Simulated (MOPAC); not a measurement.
# One shape, several levels: C3H3F2 (SMILES C=C[C](F)F)

Wanted: a comparison of 6 runs (AM1, MNDO, PM6, PM6-ORG, PM7, RM1) of C3H3F2. 

The calculation is run with MOPAC 23.2.5.

3 further runs of the same task are left out: 1 that didn't finish, 2 set aside as unsound or not needed.

## Step 1: The structure to begin with

The species is C3H3F2 (8 atoms), meant as a doublet with charge 0. SMILES: `C=C[C](F)F`. The shape is that of a GFN2-xTB optimisation. This is one conformer, not always the lowest.

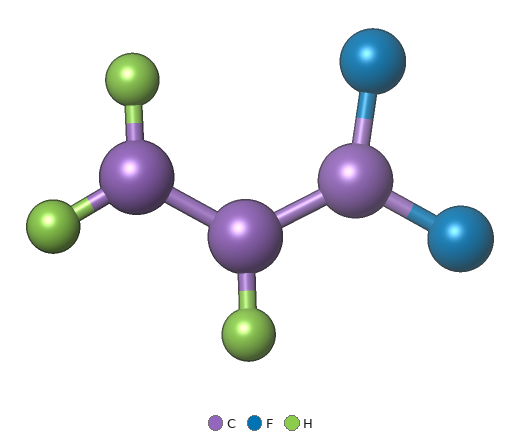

The structure, seen from a chosen angle (carbon purple, fluorine blue, hydrogen green).

## Step 2: Energy and forces at AM1 (run 1)

The input, run.mop:

```
AM1 DOUBLET DISP BONDS 1SCF GRADIENTS THREADS=1 AUX(PRECISION=6)


C 0.082710 1 0.936920 1 0.856750 1
C -0.184120 1 -0.306090 1 0.346540 1
C 0.029110 1 -0.669280 1 -0.956040 1
F 0.518150 1 0.121830 1 -1.905440 1
F -0.232480 1 -1.876830 1 -1.445330 1
H -0.110070 1 1.159850 1 1.888550 1
H 0.487090 1 1.716220 1 0.236660 1
H -0.590390 1 -1.082620 1 0.978300 1
```

Command:

```bash
$ mopac run.mop
```

run.out:

```text
MOPAC v23.2.5
AM1 CALCULATION RESULTS
[...]
           Empirical Formula: C3 H3 F2  =     8 atoms
      MOLECULAR POINT GROUP   :   Cs
[...]
     SCF FIELD WAS ACHIEVED
[...]
                              SUM =        -72.90414 KCAL/MOL = FINAL HEAT OF FORMATION
          TOTAL ENERGY            =      -1395.02709 EV
          ELECTRONIC ENERGY       =      -3544.99418 EV
          CORE-CORE REPULSION     =       2149.96709 EV
          COSMO AREA              =        103.92 SQUARE ANGSTROMS
          COSMO VOLUME            =         87.61 CUBIC ANGSTROMS
          GRADIENT NORM           =         76.16054          =       26.92682 PER ATOM
          IONIZATION POTENTIAL    =          9.091075 EV
          ALPHA SOMO LUMO (EV)    =         -9.091  0.852
          BETA  SOMO LUMO (EV)    =        -11.450 -0.103
          NO. OF ALPHA ELECTRONS  =         15
          NO. OF BETA  ELECTRONS  =         14
          MOLECULAR WEIGHT        =         77.0535         POINT GROUP:  Cs
[...]
 DIPOLE           X         Y         Z       TOTAL
 POINT-CHG.    -0.242     0.649     1.774     1.905
 HYBRID         0.018    -0.115    -0.222     0.251
 SUM           -0.224     0.534     1.552     1.657
[...]
                    (S**2)  =    0.923937
[...]
 * JOB ENDED NORMALLY *
[...]
```

Run time: 0.04 s. Hardware: 1 thread of Arm Neoverse N1, shared host.

## Step 3: Energy and gradient at MNDO (run 2)

The input, job.mop:

```
1SCF DISP DOUBLET BONDS GRADIENTS MNDO AUX(PRECISION=6) THREADS=1
C3H3F2

C 0.082710 1 0.936920 1 0.856750 1
C -0.184120 1 -0.306090 1 0.346540 1
C 0.029110 1 -0.669280 1 -0.956040 1
F 0.518150 1 0.121830 1 -1.905440 1
F -0.232480 1 -1.876830 1 -1.445330 1
H -0.110070 1 1.159850 1 1.888550 1
H 0.487090 1 1.716220 1 0.236660 1
H -0.590390 1 -1.082620 1 0.978300 1
```

Command:

```bash
$ mopac job.mop
```

job.out:

```text
MOPAC v23.2.5
MNDO CALCULATION RESULTS
[...]
           Empirical Formula: C3 H3 F2  =     8 atoms
      MOLECULAR POINT GROUP   :   Cs
[...]
     SCF FIELD WAS ACHIEVED
[...]
                              SUM =        -74.50176 KCAL/MOL = FINAL HEAT OF FORMATION
          TOTAL ENERGY            =      -1384.46675 EV
          ELECTRONIC ENERGY       =      -3539.56932 EV
          CORE-CORE REPULSION     =       2155.10257 EV
          COSMO AREA              =        103.92 SQUARE ANGSTROMS
          COSMO VOLUME            =         87.61 CUBIC ANGSTROMS
          GRADIENT NORM           =        111.23633          =       39.32798 PER ATOM
          IONIZATION POTENTIAL    =          9.485229 EV
          ALPHA SOMO LUMO (EV)    =         -9.485  0.549
          BETA  SOMO LUMO (EV)    =        -11.547 -0.270
          NO. OF ALPHA ELECTRONS  =         15
          NO. OF BETA  ELECTRONS  =         14
          MOLECULAR WEIGHT        =         77.0535         POINT GROUP:  Cs
[...]
 DIPOLE           X         Y         Z       TOTAL
 POINT-CHG.    -0.270     0.906     2.219     2.412
 HYBRID        -0.013    -0.084    -0.059     0.104
 SUM           -0.283     0.822     2.161     2.329
[...]
                    (S**2)  =    0.961869
[...]
 * JOB ENDED NORMALLY *
[...]
```

Run time: 0.04 s. Hardware: 1 thread of Arm Neoverse N1, shared host.

## Step 4: Energy and gradient at PM6 (run 3)

The input, calc.mop:

```
PM6 BONDS DISP GRADIENTS 1SCF AUX(PRECISION=9) THREADS=1
PM6 gradient
C=C[C](F)F
C      0.082710 +1     0.936920 +1     0.856750 +1
C     -0.184120 +1    -0.306090 +1     0.346540 +1
C      0.029110 +1    -0.669280 +1    -0.956040 +1
F      0.518150 +1     0.121830 +1    -1.905440 +1
F     -0.232480 +1    -1.876830 +1    -1.445330 +1
H     -0.110070 +1     1.159850 +1     1.888550 +1
H      0.487090 +1     1.716220 +1     0.236660 +1
H     -0.590390 +1    -1.082620 +1     0.978300 +1
```

Command:

```bash
$ mopac calc.mop
```

calc.out:

```text
MOPAC v23.2.5
PM6 CALCULATION RESULTS
[...]
           Empirical Formula: C3 H3 F2  =     8 atoms
      MOLECULAR POINT GROUP   :   Cs
[...]
     SCF FIELD WAS ACHIEVED
[...]
                              SUM =        -67.22091 KCAL/MOL = FINAL HEAT OF FORMATION
          TOTAL ENERGY            =      -1349.22360 EV
          ELECTRONIC ENERGY       =      -3472.94766 EV
          CORE-CORE REPULSION     =       2123.72406 EV
          COSMO AREA              =        103.92 SQUARE ANGSTROMS
          COSMO VOLUME            =         87.61 CUBIC ANGSTROMS
          GRADIENT NORM           =         54.38419          =       19.22772 PER ATOM
          IONIZATION POTENTIAL    =          9.292808 EV
          ALPHA SOMO LUMO (EV)    =         -9.293  0.501
          BETA  SOMO LUMO (EV)    =        -11.718 -0.487
          NO. OF ALPHA ELECTRONS  =         15
          NO. OF BETA  ELECTRONS  =         14
          MOLECULAR WEIGHT        =         77.0535         POINT GROUP:  Cs
[...]
 DIPOLE           X         Y         Z       TOTAL
 POINT-CHG.    -0.283     0.679     1.975     2.108
 HYBRID         0.053    -0.180    -0.444     0.482
 SUM           -0.230     0.499     1.531     1.627
[...]
                    (S**2)  =    0.886323
[...]
 * JOB ENDED NORMALLY *
[...]
```

It took 0.04 s on 1 thread of Arm Neoverse N1, shared host.

Runs 4 to 5 aren't shown in full; the table further down has their settings and results.

## Step 5: Energy and gradient at RM1 (run 6)

The input, c3h3f2.mop:

```
1SCF CHARGE=0 GRADIENTS UHF BONDS DISP RM1 AUX(PRECISION=6) THREADS=1
C3H3F2

C      0.082710 +1     0.936920 +1     0.856750 +1
C     -0.184120 +1    -0.306090 +1     0.346540 +1
C      0.029110 +1    -0.669280 +1    -0.956040 +1
F      0.518150 +1     0.121830 +1    -1.905440 +1
F     -0.232480 +1    -1.876830 +1    -1.445330 +1
H     -0.110070 +1     1.159850 +1     1.888550 +1
H      0.487090 +1     1.716220 +1     0.236660 +1
H     -0.590390 +1    -1.082620 +1     0.978300 +1
```

Command:

```bash
$ mopac c3h3f2.mop
```

c3h3f2.out:

```text
MOPAC v23.2.5
RM1 CALCULATION RESULTS
[...]
           Empirical Formula: C3 H3 F2  =     8 atoms
      MOLECULAR POINT GROUP   :   Cs
[...]
     SCF FIELD WAS ACHIEVED
[...]
                              SUM =        -70.08174 KCAL/MOL = FINAL HEAT OF FORMATION
          TOTAL ENERGY            =      -1392.36234 EV
          ELECTRONIC ENERGY       =      -3564.08946 EV
          CORE-CORE REPULSION     =       2171.72712 EV
          COSMO AREA              =        103.92 SQUARE ANGSTROMS
          COSMO VOLUME            =         87.61 CUBIC ANGSTROMS
          GRADIENT NORM           =         84.40655          =       29.84222 PER ATOM
          IONIZATION POTENTIAL    =          9.057996 EV
          ALPHA SOMO LUMO (EV)    =         -9.058  0.848
          BETA  SOMO LUMO (EV)    =        -11.424 -0.099
          NO. OF ALPHA ELECTRONS  =         15
          NO. OF BETA  ELECTRONS  =         14
          MOLECULAR WEIGHT        =         77.0535         POINT GROUP:  Cs
[...]
 DIPOLE           X         Y         Z       TOTAL
 POINT-CHG.    -0.289     0.788     2.140     2.299
 HYBRID         0.035    -0.152    -0.339     0.373
 SUM           -0.254     0.636     1.802     1.927
[...]
                    (S**2)  =    0.906550
[...]
 * JOB ENDED NORMALLY *
[...]
```

Wall time 0.04 s (1 thread of Arm Neoverse N1, shared host).

## Step 6: The series

| run | level | heat of formation (kcal/mol) | dipole moment (D) | HOMO energy (eV) | LUMO energy (eV) | wall time |
| --- | --- | --- | --- | --- | --- | --- |
| 1 | AM1 | -72.90 | 1.66 | -9.09 | -0.10 | 0.04 s |
| 2 | MNDO | -74.50 | 2.33 | -9.48 | -0.27 | 0.04 s |
| 3 | PM6 | -67.22 | 1.63 | -9.29 | -0.49 | 0.04 s |
| 4 | PM6-ORG | -69.18 | 1.76 | -9.32 | 0.07 | 0.04 s |
| 5 | PM7 | -65.14 | 1.74 | -9.23 | -0.75 | 0.04 s |
| 6 | RM1 | -70.08 | 1.93 | -9.06 | -0.10 | 0.04 s |

## Step 7: Summary of results

| quantity | value |
| --- | --- |
| run 6: total energy | -51.16837 Eh |
| run 6: dipole moment | 1.93 D |
| run 6: HOMO energy (over α and β) | -9.06 eV |
| run 6: LUMO energy (over α and β) | -0.10 eV |
| run 6: heat of formation at this unrelaxed shape | -70.1 kcal/mol |
| run 6: ⟨S²⟩ | 0.907 |
| run 6: largest force on an atom | 2.610 eV/Å |

The dipole moment (its size) runs from 1.63 D (PM6) to 2.33 D (MNDO). Spin contamination of the reference: run 2 ⟨S²⟩ = 0.96, run 1 ⟨S²⟩ = 0.92, run 4 ⟨S²⟩ = 0.92, run 6 ⟨S²⟩ = 0.91, run 3 ⟨S²⟩ = 0.89, run 5 ⟨S²⟩ = 0.86. Force-field and semi-empirical energies have zeros of their own, so their totals don't compare. All runs together took 0.24 s, the longest 0.04 s.
